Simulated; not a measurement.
## C$_{3}$H$_{2}$F$_{3}$: geometry relaxation

C$_{3}$H$_{2}$F$_{3}$, multiplicity 2, computed with B3LYP/def2-SVP, UKS.

Figures and captions count atoms from 1; the log counts them from 0 in places.

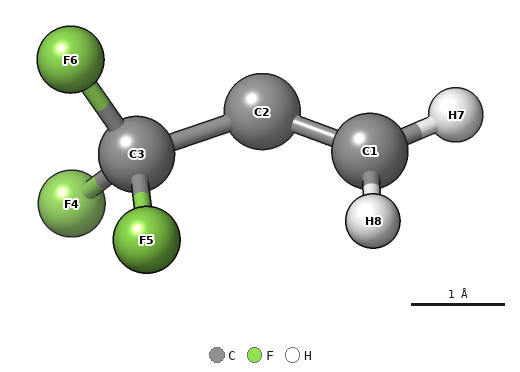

**Figure 1.** The input geometry (ball-and-stick view, seen at a tilt; atoms are numbered from 1 in the order of the input).

## Input file
```yaml
basis:
  gaussian:
    orbitals: def2-SVP
crystal:
  periodic: [false, false, false]
  atoms:
    - {symbol: C, position_ang: [0.141300, -0.942200, 1.073600]}
    - {symbol: C, position_ang: [-0.034700, -0.525700, -0.161700]}
    - {symbol: C, position_ang: [-0.050500, 0.909300, -0.615200]}
    - {symbol: F, position_ang: [-1.218900, 1.216800, -1.184200]}
    - {symbol: F, position_ang: [0.143300, 1.739700, 0.407600]}
    - {symbol: F, position_ang: [0.905600, 1.134000, -1.519800]}
    - {symbol: H, position_ang: [0.136100, -1.999400, 1.302000]}
    - {symbol: H, position_ang: [0.292200, -0.225700, 1.866800]}
hamiltonian:
  xc: {name: B3LYP}
relax: {}
magnetization:
  spin_polarized: true
  initial_magnetization: 1
```

Run as:
```bash
dft run input.yaml --threads 1 --pin off --max-ram 3480MiB --events-out events.jsonl --progress --plain --runs-dir runs
```

## Output
```
The last accepted step is kept in runs//last_step.txt (removed where the run ends without a failure and the disk answers)
Functional definition: B3LYP
  name "B3LYP"
  parameter a0 = 0.2
  parameter ax = 0.72
  parameter ac = 0.81
  exchange = (1 - a0 - ax)*slater_x + ax*b88_x + a0*exact_x
  correlation = (1 - ac)*vwn_rpa_c + ac*lyp_c
1036 factors; integrals over basis functions are off by at most 4.1e-4 eV
mean field evaluation 1: about -11277.5600 eV, gradient 3.5e1 eV
mean field evaluation 2: about -11274.1650 eV, gradient 4.6e1 eV
mean field evaluation 4: about -11282.5871 eV, gradient 2.2e0 eV
mean field evaluation 8: about -11282.6578 eV, gradient 1.3e-1 eV
mean field evaluation 16: about -11282.6584 eV, gradient 1.6e-4 eV
mean field -11282.65844312 eV, -414.6300501240 hartree, gradient 6.6e-5 eV, S^2 0.761101; 0 other end points of the search recorded, 0 dependent functions left out
the calculation of the forces begins
reference -11282.65861401 eV, -414.6300564041 hartree; 24, 23 occupied and 70, 71 virtual orbitals, 1036 factors
relax step   1: F+E_penalty+E_count = -11282.65844312 eV  Δ(F+E_penalty+E_count) = +0.000e0 eV  max|allowed force component| = 9.983e-1 eV/Å  Δτ_max = 0.0000 Å  (33 SCF iters, accepted)
these checks for a lower state are left out or cut short: starts, cluster_reference, orbital_swaps, neighbouring_geometries, increment
1036 factors; integrals over basis functions are off by at most 4.3e-4 eV
mean field -11282.72164314 eV, -414.6323726818 hartree, gradient 1.5e-5 eV, S^2 0.761229; 0 other end points of the search recorded, 0 dependent functions left out
the calculation of the forces begins
reference -11282.72181503 eV, -414.6323789987 hartree; 24, 23 occupied and 70, 71 virtual orbitals, 1036 factors
relax step   2: F+E_penalty+E_count = -11282.72164314 eV  Δ(F+E_penalty+E_count) = -6.320e-2 eV  max|allowed force component| = 5.927e-1 eV/Å  Δτ_max = 0.0695 Å  (36 SCF iters, accepted)
these checks for a lower state are left out or cut short: starts, cluster_reference, orbital_swaps, neighbouring_geometries, increment
1036 factors; integrals over basis functions are off by at most 4.4e-4 eV
mean field evaluation 32: about -11282.7473 eV, gradient 1.3e-5 eV
mean field -11282.74734396 eV, -414.6333171699 hartree, gradient 1.3e-5 eV, S^2 0.760960; 0 other end points of the search recorded, 0 dependent functions left out
the calculation of the forces begins
reference -11282.74751760 eV, -414.6333235509 hartree; 24, 23 occupied and 70, 71 virtual orbitals, 1036 factors
relax step   3: F+E_penalty+E_count = -11282.74734396 eV  Δ(F+E_penalty+E_count) = -2.570e-2 eV  max|allowed force component| = 1.179e-1 eV/Å  Δτ_max = 0.0781 Å  (35 SCF iters, accepted)
these checks for a lower state are left out or cut short: starts, cluster_reference, orbital_swaps, neighbouring_geometries, increment
1036 factors; integrals over basis functions are off by at most 4.4e-4 eV
mean field -11282.74949338 eV, -414.6333961594 hartree, gradient 1.5e-5 eV, S^2 0.760710; 0 other end points of the search recorded, 0 dependent functions left out
the calculation of the forces begins
reference -11282.74966740 eV, -414.6334025544 hartree; 24, 23 occupied and 70, 71 virtual orbitals, 1036 factors
relax step   4: F+E_penalty+E_count = -11282.74949338 eV  Δ(F+E_penalty+E_count) = -2.149e-3 eV  max|allowed force component| = 7.590e-2 eV/Å  Δτ_max = 0.0225 Å  (37 SCF iters, accepted)
these checks for a lower state are left out or cut short: starts, cluster_reference, orbital_swaps, neighbouring_geometries, increment
1036 factors; integrals over basis functions are off by at most 4.5e-4 eV
mean field -11282.74825009 eV, -414.6333504692 hartree, gradient 2.0e-5 eV, S^2 0.760749; 0 other end points of the search recorded, 0 dependent functions left out
the calculation of the forces begins
reference -11282.74842447 eV, -414.6333568779 hartree; 24, 23 occupied and 70, 71 virtual orbitals, 1036 factors
relax step   5: F+E_penalty+E_count = -11282.74825009 eV  Δ(F+E_penalty+E_count) = +1.243e-3 eV  max|allowed force component| = 1.608e-1 eV/Å  Δτ_max = 0.0193 Å  (37 SCF iters, rejected (line search))
these checks for a lower state are left out or cut short: starts, cluster_reference, orbital_swaps, neighbouring_geometries, increment
1036 factors; integrals over basis functions are off by at most 4.5e-4 eV
mean field -11282.74986594 eV, -414.6334098507 hartree, gradient 2.6e-5 eV, S^2 0.760750; 0 other end points of the search recorded, 0 dependent functions left out
the calculation of the forces begins
reference -11282.75004021 eV, -414.6334162549 hartree; 24, 23 occupied and 70, 71 virtual orbitals, 1036 factors
relax step   6: F+E_penalty+E_count = -11282.74986594 eV  Δ(F+E_penalty+E_count) = -3.726e-4 eV  max|allowed force component| = 1.998e-2 eV/Å  Δτ_max = 0.0097 Å  (29 SCF iters, accepted)
these checks for a lower state are left out or cut short: starts, cluster_reference, orbital_swaps, neighbouring_geometries, increment
1036 factors; integrals over basis functions are off by at most 4.5e-4 eV
mean field -11282.74990287 eV, -414.6334112078 hartree, gradient 2.5e-5 eV, S^2 0.760765; 0 other end points of the search recorded, 0 dependent functions left out
the calculation of the forces begins
reference -11282.75007724 eV, -414.6334176158 hartree; 24, 23 occupied and 70, 71 virtual orbitals, 1036 factors
relax step   7: F+E_penalty+E_count = -11282.74990287 eV  Δ(F+E_penalty+E_count) = -3.693e-5 eV  max|allowed force component| = 1.617e-3 eV/Å  Δτ_max = 0.0045 Å  (27 SCF iters, accepted)
1036 factors; integrals over basis functions are off by at most 4.5e-4 eV
mean field evaluation 64: about -11282.4296 eV, gradient 7.3e0 eV
```

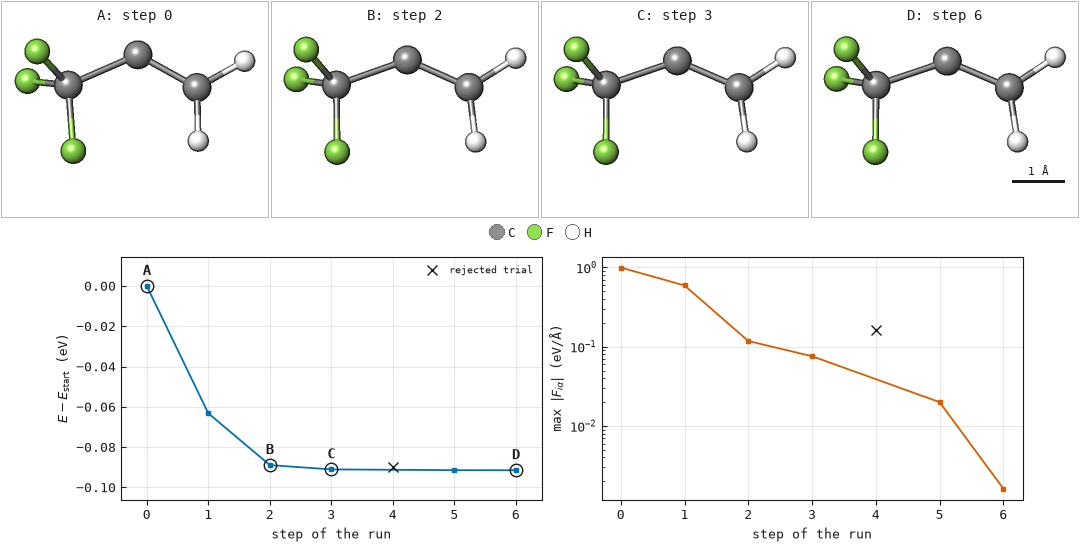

**Figure 2.** Frames of the relaxation (ball-and-stick view, seen at a tilt) above the curves, on which the letters mark them (the first geometry is step 0 here and step 1 in the log).

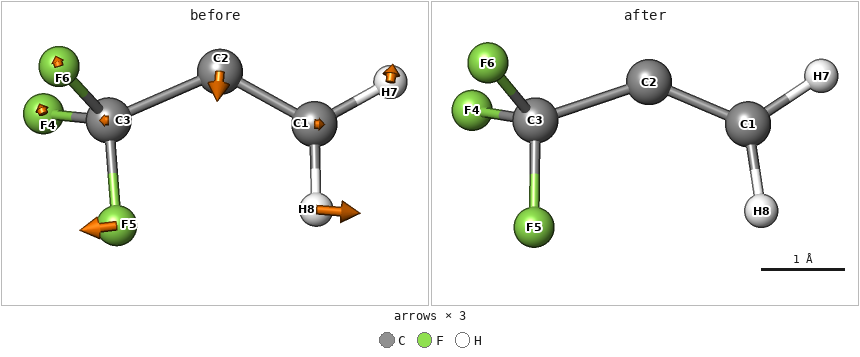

**Figure 3.** Before (left) and after (right) the relaxation, at one scale (ball-and-stick view, seen at a tilt). The orange arrows give the displacements, magnified 3 times. H8 moves most after the best rigid fit: 0.18 Å. Largest moves by element: H 0.18 Å, F 0.16 Å, C 0.13 Å. Distances before and after: C2–C3 1.505 → 1.482 Å, C3–F5 1.332 → 1.350 Å, C1–H7 1.082 → 1.096 Å, C3–F4 1.335 → 1.341 Å. Among the angles that change: C1–C2–C3 125.9° → 136.9°, H7–C1–H8 119.6° → 116.9°. After 6 geometry steps the energy has fallen by 0.091 eV. The largest force component goes from 1 to 0.0016 eV/Å. The line search rejected the trial step at point 4 (counted from 0) and went back. (Atoms are counted from 1 in the order of the input.)

```
mean field -11282.74990287 eV, -414.6334112078 hartree, gradient 2.5e-5 eV, S^2 0.760765; 1 other end points of the search recorded, 0 dependent functions left out
the calculation of the forces begins
reference -11282.75007724 eV, -414.6334176158 hartree; 24, 23 occupied and 70, 71 virtual orbitals, 1036 factors
Total energy: -11282.75007724 eV, -414.6334176158 hartree
Atom 0 at     0.144985    -0.974488     1.104543 Å, force     0.000081     0.001360    -0.001244 eV/Å
Atom 1 at    -0.018675    -0.429439    -0.076685 Å, force    -0.000552    -0.001439    -0.001395 eV/Å
Atom 2 at    -0.053668     0.940637    -0.641200 Å, force     0.000200    -0.000364     0.000683 eV/Å
Atom 3 at    -1.232095     1.198781    -1.226554 Å, force     0.000234    -0.000400     0.000225 eV/Å
Atom 4 at     0.134014     1.869012     0.320706 Å, force    -0.000000     0.001617    -0.000156 eV/Å
Atom 5 at     0.904815     1.114907    -1.562558 Å, force    -0.000131    -0.000307     0.000326 eV/Å
Atom 6 at     0.125762    -2.060543     1.252527 Å, force     0.000042     0.000974     0.000332 eV/Å
Atom 7 at     0.309262    -0.352068     1.998320 Å, force     0.000126    -0.001440     0.001230 eV/Å
Dipole moment:     0.039173    -0.312278     0.327951 e Å
```

## Trajectory as extended XYZ (Å, eV, eV/Å), 7 frames, from step=1 to step=7
```
8
Properties=species:S:1:pos:R:3:forces:R:3 step=1 energy=-11282.65844
C     0.1413   -0.9422    1.0736   -0.1633  -0.6093  -0.9016
C    -0.0347   -0.5257   -0.1617    0.1240   0.9983   0.5607
C    -0.0505    0.9093   -0.6152   -0.1425  -0.9913  -0.6364
F    -1.2189    1.2168   -1.1842   -0.3100   0.1724  -0.0886
F     0.1433    1.7397    0.4076    0.0762   0.3688   0.3890
F     0.9056    1.1340   -1.5198    0.2847   0.1520  -0.1858
H     0.1361   -1.9994    1.3020    0.0301  -0.4556   0.3059
H     0.2922   -0.2257    1.8668    0.1008   0.3647   0.5568
8
Properties=species:S:1:pos:R:3:forces:R:3 step=2 energy=-11282.72164
C     0.1429   -0.9615    1.0890   -0.0973  -0.1621  -0.5927
C    -0.0288   -0.4927   -0.1309    0.0768   0.5385   0.3661
C    -0.0529    0.9217   -0.6337   -0.0638  -0.5823  -0.2429
F    -1.2262    1.2223   -1.2057   -0.0699  -0.0047  -0.0257
F     0.1398    1.7800    0.3758    0.0481   0.2609   0.2373
F     0.9066    1.1391   -1.5425    0.0606  -0.0089  -0.0473
H     0.1338   -2.0338    1.2958    0.0136  -0.0967   0.1136
H     0.2993   -0.2684    1.9212    0.0318   0.0551   0.1917
8
Properties=species:S:1:pos:R:3:forces:R:3 step=3 energy=-11282.74734
C     0.1443   -0.9745    1.0975   -0.0087   0.0702  -0.0332
C    -0.0215   -0.4477   -0.0948    0.0219   0.0834   0.1179
C    -0.0536    0.9357   -0.6409   -0.0028  -0.1029   0.0044
F    -1.2311    1.2078   -1.2229    0.0324  -0.0044   0.0375
F     0.1368    1.8426    0.3419   -0.0111  -0.0039  -0.0684
F     0.9049    1.1245   -1.5599   -0.0189  -0.0019   0.0451
H     0.1286   -2.0580    1.2721    0.0022   0.0613  -0.0184
H     0.3058   -0.3236    1.9761   -0.0150  -0.1017  -0.0850
8
Properties=species:S:1:pos:R:3:forces:R:3 step=4 energy=-11282.74949
C     0.1411   -0.9744    1.1011    0.0526  -0.0077   0.0759
C    -0.0207   -0.4348   -0.0818   -0.0156   0.0055  -0.0630
C    -0.0537    0.9373   -0.6409   -0.0012   0.0520   0.0099
F    -1.2311    1.2026   -1.2249   -0.0037  -0.0157  -0.0036
F     0.1348    1.8595    0.3277    0.0000  -0.0007  -0.0050
F     0.9054    1.1179   -1.5602    0.0003  -0.0193  -0.0006
H     0.1295   -2.0590    1.2600   -0.0182   0.0041  -0.0133
H     0.3091   -0.3423    1.9881   -0.0142  -0.0183  -0.0002
8
Properties=species:S:1:pos:R:3:forces:R:3 step=5 energy=-11282.74825 accepted=F
C     0.1582   -0.9756    1.1022   -0.1608   0.0093   0.0394
C    -0.0120   -0.4270   -0.0761    0.0200  -0.0523  -0.0060
C    -0.0531    0.9408   -0.6412    0.0240   0.0533   0.0078
F    -1.2339    1.1954   -1.2226   -0.0104  -0.0066  -0.0064
F     0.1355    1.8725    0.3181   -0.0036  -0.0117   0.0025
F     0.9021    1.1162   -1.5653    0.0107   0.0059  -0.0225
H     0.1162   -2.0604    1.2537    0.0630  -0.0107  -0.0227
H     0.3013   -0.3551    2.0003    0.0570   0.0128   0.0079
8
Properties=species:S:1:pos:R:3:forces:R:3 step=6 energy=-11282.74987
C     0.1440   -0.9745    1.1034    0.0133  -0.0007   0.0200
C    -0.0192   -0.4312   -0.0784   -0.0038   0.0053  -0.0154
C    -0.0536    0.9397   -0.6410   -0.0004   0.0135   0.0014
F    -1.2318    1.1998   -1.2258   -0.0010  -0.0040  -0.0015
F     0.1343    1.8665    0.3227   -0.0002  -0.0037  -0.0016
F     0.9050    1.1157   -1.5618    0.0000  -0.0048  -0.0006
H     0.1268   -2.0601    1.2549   -0.0046   0.0004  -0.0037
H     0.3090   -0.3491    1.9950   -0.0032  -0.0060   0.0015
8
Properties=species:S:1:pos:R:3:forces:R:3 step=7 energy=-11282.74990
C     0.1450   -0.9745    1.1045    0.0001   0.0014  -0.0012
C    -0.0187   -0.4294   -0.0767   -0.0006  -0.0014  -0.0014
C    -0.0537    0.9406   -0.6412    0.0002  -0.0004   0.0007
F    -1.2321    1.1988   -1.2266    0.0002  -0.0004   0.0002
F     0.1340    1.8690    0.3207    0.0000   0.0016  -0.0002
F     0.9048    1.1149   -1.5626   -0.0001  -0.0003   0.0003
H     0.1258   -2.0605    1.2525    0.0000   0.0010   0.0003
H     0.3093   -0.3521    1.9983    0.0001  -0.0014   0.0012
```

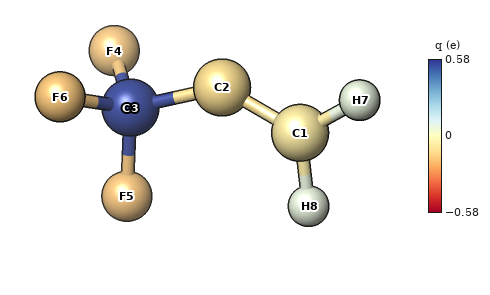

**Figure 4.** Mulliken charges, as the colour of each atom (ball-and-stick view, seen at a tilt; atoms are numbered from 1 in the order of the input). By element: C −0.11 to +0.55, F −0.17 and H +0.07 e.

## Key numbers

```tsv
quantity	value
outcome	converged
total energy	−414.633418 hartree
basis functions	94
largest force	0.002 eV/Å
⟨S²⟩	0.761
SCF solution under orbital rotations	stable
dipole moment	2.18 D
hardware	1 thread of Arm Neoverse V1, 24 GiB of memory available, shared host
wall time	49 s
peak memory	0.26 GiB
```
